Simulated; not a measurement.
# 1T-HfTe₂ bilayer from above and from the side

1T-HfTe₂ bilayer; a = 3.909 Å in the plane. Cell and atoms were relaxed with PBE with D4 dispersion.

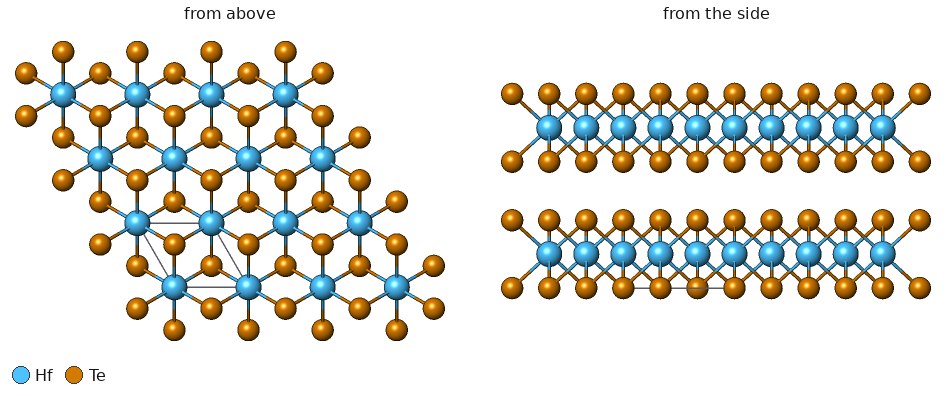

Two layers lie on one another. The gap between them, from the highest nuclei of one to the lowest of the next, measures 3.09 Å, and no bonds cross it. The closest atoms on its two sides are 3.82 Å apart. Each Hf has six Te neighbours, 2.88 Å away, at the corners of an octahedron. Seen from above, the upper and lower neighbours of Hf show at different places, turned by about 60°, which tells the octahedron from a prism.

Cost of the run (cell relaxation, PBE-D4, HfTe2, 6 atoms, k-mesh 12×12×1, cutoff 420 eV): 71 s of wall time on 4 threads of Intel Xeon Platinum 8559C (Emerald Rapids), shared host.
